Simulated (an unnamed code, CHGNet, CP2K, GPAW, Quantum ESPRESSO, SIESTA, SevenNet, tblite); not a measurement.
**Generalised stacking fault on (111) (glide set) of a GaP-AlP solid solution (72 atoms) in tblite**

Aim: run generalised stacking fault on (111) (glide set) of a GaP-AlP solid solution (72 atoms) in tblite and see how near its forces come to a plane-wave reference.

Method: the method is named at each step, in tblite 0.8.0.

## (1) The structure

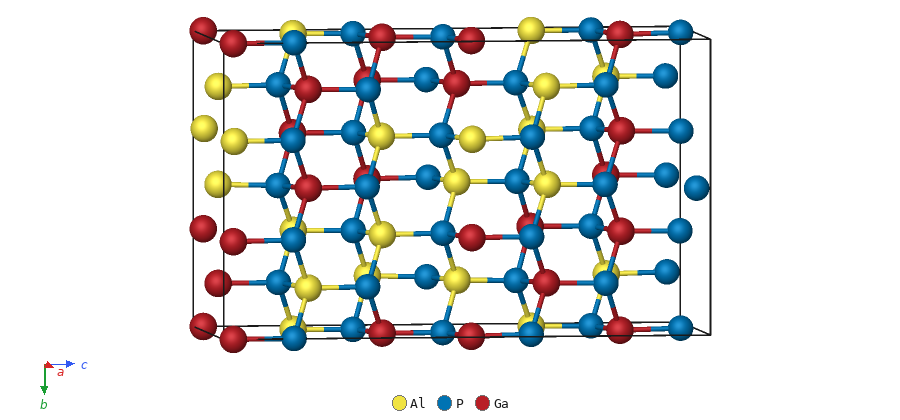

Start, viewed from the side, with the c axis across the page; aluminium yellow, phosphorus blue, gallium red. Bonds to atoms that aren't drawn are left out. Some periodic images of atoms are drawn too.

The cell holds 72 atoms: 18 Al, 36 P and 18 Ga. Cell: a = 6.683 Å, b = 11.576 Å, c = 19.136 Å, α = 90.0°, β = 86.7°, γ = 90.0°. Zinc-blende GaP lattice (a = 5.4569 Å, the value set for the mixture), cell with z along [111], 1 x 3 x 2 periods; the third cell vector is tilted by 0.167 of 1/2[11-2] and lengthened by 0.2 Å, so the cell holds one fault (glide set); displaced by a Gaussian of 0.01 Å; 18 of 36 Ga sites given to Al at random (lattice constant by Vegard's rule between GaP and AlP). Then every atom was moved at random, 0.02 Å r.m.s. a Cartesian component. The structure's axis is c.

The yardstick, on the same geometry:

| Item | Value |
| --- | --- |
| method | Kohn-Sham DFT, PBE, SSSP efficiency 1.3.0 pseudopotentials, plane waves (Quantum ESPRESSO 7.5); sssp-pbe-1.3.0-efficiency, cutoffs 60/480 Ry, Γ point |
| r.m.s. force component | 0.512 eV/Å |
| longest force | 3.087 eV/Å |
| pressure | 2.959 GPa |
| gap (highest filled to lowest empty level) | 0.4491 eV |
| time | 13 min on 4 MPI ranks of Arm Neoverse V1, shared host |
| CPU time | 50 min |

## (2) GFN1-xTB

Method: GFN1-xTB tight binding, diagonalisation.

run.py reads:

```python
import numpy as np
from ase.io import read
from tblite.ase import TBLite

atoms = read("structure.xyz")
atoms.calc = TBLite(method="GFN1-xTB", electronic_temperature=580, accuracy=1.0, max_iterations=250, mixer_damping=0.1, verbosity=1)
energy = atoms.get_potential_energy()
forces = atoms.get_forces()
print(f"energy {energy:.6f} eV")
print("forces (eV/A)")
for i, (a, f) in enumerate(zip(atoms, forces)):
    print(f"{i:4d} {a.symbol:2s} {f[0]:10.5f} {f[1]:10.5f} {f[2]:10.5f}")
stress = -atoms.get_stress(voigt=False) * 160.21766
print("stress (GPa, compression positive)")
for row in stress:
    print(" ".join(f"{x:10.4f}" for x in row))
print("charges (e)")
print(np.array2string(atoms.get_charges(), precision=4, suppress_small=True, max_line_width=110, threshold=100000))
```

structure.xyz reads:

```xyz
72
Lattice="6.68331 0.00000 0.00000 0.00000 11.57583 0.00000 1.11391 0.00000 19.10326" Properties=species:S:1:pos:R:3 pbc="T T T"
Al 3.35804 1.92946 0.38417
P 3.35373 1.89971 2.75507
Ga 5.57636 1.91985 3.54748
P 5.60989 1.95597 5.92316
Ga 0.02318 0.00116 0.38493
P 6.66192 0.00000 2.79882
Al 2.23249 11.56541 3.55072
P 2.26547 0.01968 5.91819
Ga 4.46668 0.00706 6.68022
P 4.47940 0.01771 9.08417
Al 3.30091 5.76662 0.38207
P 3.35521 5.83862 2.74266
Ga 5.53184 5.78896 3.56562
P 5.55359 5.76418 5.89183
Al 6.69214 3.83114 0.42428
P 6.67243 3.81817 2.74877
Ga 2.22107 3.87570 3.52799
P 2.20426 3.89828 5.94818
Al 4.43523 3.88276 6.65443
P 4.47912 3.87038 9.02553
Ga 1.12703 1.94208 6.68824
P 1.11199 1.94995 9.02763
Ga 3.35097 1.94659 9.83340
P 3.34501 1.94127 12.17260
Al 5.58703 1.93027 12.99270
P 5.52679 1.90654 15.36494
Ga 6.67959 0.00914 9.81965
P 6.69452 11.53566 12.18922
Al 2.19211 11.57490 12.99843
P 2.22646 0.00891 15.35959
Ga 4.45591 0.02500 16.11188
P 4.49221 11.54886 18.50877
Ga 3.34543 9.63908 0.38226
P 3.33823 9.63561 2.76883
Al 5.56305 9.69707 3.55760
P 5.56381 9.67855 5.90998
Ga 6.66793 7.75627 0.39295
P 6.69499 7.71541 2.76539
Al 2.22042 7.69075 3.56047
P 2.26342 7.72513 5.92660
Al 4.47719 7.72837 6.68748
P 4.44916 7.70707 9.09392
Ga 1.10567 5.79833 6.68194
P 1.11004 5.77194 9.10079
Al 3.32086 5.78699 9.84315
P 3.36230 5.79972 12.22609
Al 5.56506 5.76523 13.02861
P 5.53685 5.80076 15.32540
Al 6.68015 3.87570 9.86702
P 6.68480 3.81759 12.23793
Al 2.23205 3.86702 13.01639
P 2.20910 3.86031 15.39990
Ga 4.48669 3.79178 16.16308
P 4.49385 3.83403 18.51966
Al 1.09853 1.91869 16.15410
P 1.15354 1.93166 18.50495
[... 12 atom lines left out ...]
Ga 1.09046 5.78386 16.15085
P 7.76247 5.82125 18.55882
Al 1.11865 9.64961 16.16441
P 1.13361 9.60099 18.56780
```

Launch:

```sh
> OMP_NUM_THREADS=1 python run.py > output.txt
```

The log of the run:

```text
------------------------------------------------------------
  cycle        total energy    energy error   density error
------------------------------------------------------------
      1     -142.6622449191  -1.4298822E+02   4.7178559E-01
      2     -143.9165725446  -1.2543276E+00   3.8469533E-01
      3     -143.7037432633   2.1282928E-01   2.2467413E-01
      4     -142.8508338558   8.5290941E-01   1.1669606E-01
      5     -144.0200363470  -1.1692025E+00   6.5155148E-02
      6     -144.0719838802  -5.1947533E-02   3.5396326E-02
      7     -144.0565178450   1.5466035E-02   2.0217030E-02
      8     -144.0922198570  -3.5702012E-02   8.7425250E-03
      9     -144.0934318670  -1.2120100E-03   4.0687735E-03
     10     -144.0930339770   3.9789005E-04   3.4965065E-03
     11     -144.0935000063  -4.6602934E-04   1.6543717E-03
     12     -144.0936099798  -1.0997343E-04   1.3223949E-03
     13     -144.0936827453  -7.2765565E-05   5.7060043E-04
     14     -144.0936847274  -1.9820652E-06   1.8196159E-04
     15     -144.0936888029  -4.0755400E-06   4.9734920E-05
     16     -144.0936887908   1.2122371E-08   5.8726760E-05
     17     -144.0936888452  -5.4397532E-08   3.2064021E-05
     18     -144.0936888547  -9.4377697E-09   1.4562154E-05
------------------------------------------------------------
energy -3920.988991 eV
forces (eV/A)
   0 Al   -0.10568   -0.84208    1.99662
   1 P    -0.26641   -0.05790   -0.71239
   2 Ga   -0.47734   -0.08285    0.63436
   3 P    -0.54502    0.45597   -0.39531
   4 Ga   -0.06851   -0.15440    2.55590
   5 P     0.98129   -0.49003   -0.63511
   6 Al   -0.17806   -0.11633    0.38524
   7 P    -0.50607   -0.70292   -0.79894
   8 Ga   -0.11074    0.28341    0.72351
   9 P    -0.52109   -0.80518   -0.51711
  10 Al   -0.11140    0.73769    1.44859
  11 P    -0.45505   -0.18385   -0.83383
  12 Ga    0.38411   -0.00067   -0.10084
  13 P    -0.21885    0.49191    0.26438
  14 Al   -0.05459    0.81064    1.39132
  15 P     0.21297    0.65131   -0.71308
  16 Ga    0.06539   -0.05055    0.45943
  17 P     1.11778   -0.41012   -0.89550
  18 Al   -0.11082   -0.32994    0.69113
  19 P     0.36273    0.56437   -0.46525
  20 Ga   -0.07523   -0.14858    0.29932
  21 P     0.01306    0.48296    0.19514
  22 Ga   -0.33106    0.22578    0.13018
  23 P     0.15784   -0.15136    0.82625
[...]
64 Ga   -0.56336    0.87967    0.72250
  65 P    -0.24114    0.93649   -0.29956
  66 Ga   -0.53475    0.08302    0.17066
  67 P     0.30412   -2.07681   -1.31195
  68 Ga   -0.37244    0.01275    0.64405
  69 P     0.00300   -2.14133   -1.84543
  70 Al   -0.13141   -0.16856    0.19610
  71 P     0.16836    3.20378   -4.29681
stress (GPa, compression positive)
    1.8579    -0.1260    -0.3920
   -0.1260    16.7806    -0.1274
   -0.3920    -0.1274     7.1154
charges (e)
[ 0.1243 -0.1629  0.2049 -0.1793  0.2285 -0.1615  0.1112 -0.1702  0.214  -0.1791  0.1185 -0.1531  0.2128
 -0.1651  0.1372 -0.1644  0.1982 -0.173   0.0959 -0.1667  0.2012 -0.1784  0.2231 -0.168   0.1413 -0.1557
  0.2126 -0.1701  0.1226 -0.1538  0.2282 -0.1922  0.2119 -0.1585  0.1286 -0.1602  0.2237 -0.1714  0.122
 -0.1545  0.1363 -0.161   0.2276 -0.1689  0.1385 -0.159   0.1178 -0.1652  0.1315 -0.1523  0.1388 -0.1655
  0.2342 -0.1754  0.1324 -0.1792  0.1288 -0.1675  0.1027 -0.1689  0.2076 -0.1652  0.2244 -0.1754  0.2109
 -0.1736  0.1989 -0.1898  0.2056 -0.194   0.0877 -0.1854]
```

Banners, paths, timers and routine set-up lines are dropped from the logs unmarked, and long logs keep their key lines alone; longer cuts are marked.

Numbers from this run, and their distance from the reference:

```yaml
r_m_s_force_component: 0.8376 eV/Å
r_m_s_difference_of_force_components: 419.8 meV/Å
longest_difference_of_force_vectors: 2287 meV/Å
force_difference_over_r_m_s_force: 82 %
slope_of_forces_against_the_reference_s: 1.502
correlation_of_force_components: 0.918
pressure: 8.585 GPa
pressure_difference: 5.625 GPa
```

Length of the force difference by element (eV/Å):

| element | atoms | mean | most |
| --- | --- | --- | --- |
| Al | 18 | 0.32 | 0.61 |
| Ga | 18 | 0.46 | 2.3 |
| P | 36 | 0.74 | 2.3 |

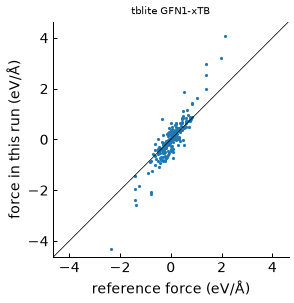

Force components against those of the reference; the line marks equality.

A closer look about P24, picked at random: 9 atoms, nearest first, numbered in the order of the input, with positions taken from that point.

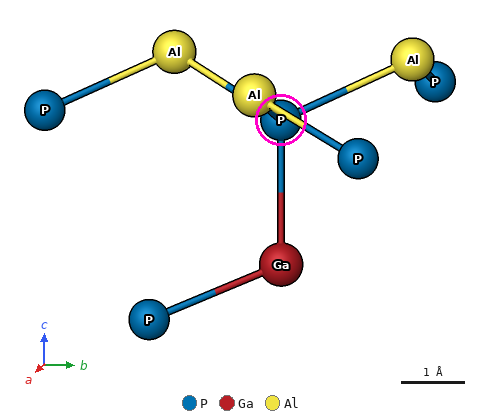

The atoms of the table, within 3.8 Å (arrows a, b, c point along x, y, z); some may hide others; the central atom is ringed.

| atom | x | y | z | distance (Å) | bonds | Mulliken charge (e) | Fx | Fy | Fz (eV/Å) |
| --- | --- | --- | --- | --- | --- | --- | --- | --- | --- |
| P24 | 0.00 | 0.00 | 0.00 | 0.00 | 4 | -0.17 | 0.16 | -0.15 | 0.83 |
| Ga23 | 0.01 | 0.01 | -2.34 | 2.34 | 4 | 0.22 | -0.33 | 0.23 | 0.13 |
| Al51 | -1.11 | 1.93 | 0.84 | 2.38 | 4 | 0.14 | -0.17 | -0.09 | 0.27 |
| Al25 | 2.24 | -0.01 | 0.82 | 2.39 | 4 | 0.14 | -0.51 | -0.44 | 0.07 |
| Al29 | -1.15 | -1.94 | 0.83 | 2.40 | 4 | 0.12 | 0.06 | 0.39 | 0.22 |
| P10 | 1.13 | -1.92 | -3.09 | 3.81 | 4 | -0.18 | -0.52 | -0.81 | -0.52 |
| P50 | 3.34 | 1.88 | 0.07 | 3.83 | 4 | -0.15 | 0.32 | 0.54 | -0.35 |
| P60 | -0.03 | -3.83 | 0.02 | 3.83 | 4 | -0.17 | 0.03 | 0.01 | -0.38 |
| P50 | -3.34 | 1.88 | 0.07 | 3.83 | 4 | -0.15 | 0.32 | 0.54 | -0.35 |

Atoms are counted from 1 here, from 0 in the log.

Forces lie 82 % from the reference's.

## (3) What came out

```yaml
force_difference_from_the_reference: tblite GFN1-xTB, 82 %
```

Tight binding differs by 82 % (tblite GFN1-xTB); it is another model, with fitted parameters of its own, and the xTB methods hold dispersion. tblite GFN1-xTB, at 82 %: too far off to be of use; its pressure misses by +5.6 GPa. Periodic xTB results under one method name differ between programs and library versions. The reference's pressure holds the uncorrected Pulay stress of its 60 Ry basis, so small pressure differences, and their order, may be the reference's own error. The reference's stress is far from hydrostatic: its diagonal is -2.8, 10.0, 1.7 GPa, compression counted positive. The host structure and its lattice constant were typed by rule, without a check against the phase diagram. The reference's pressure of 3.0 GPa belongs to a cell and atoms that aren't relaxed at this level. The electronic-structure runs sample only Γ, in a cell whose shortest periodic width is 7 Å.

[Also dropped from logs without a mark: logging warnings of Python, and SIESTA's first energy breakdown and zero terms.]

[Logs are printed without paths, hosts, clocks, repeated set-up lines and the standing remarks that a program may print on its own settings, such as how far it seeks lower states.]

[Hosts, paths, dates, database ids (printed as entryN), source tags and the programs' standing remarks are cut or masked in the printed files.]
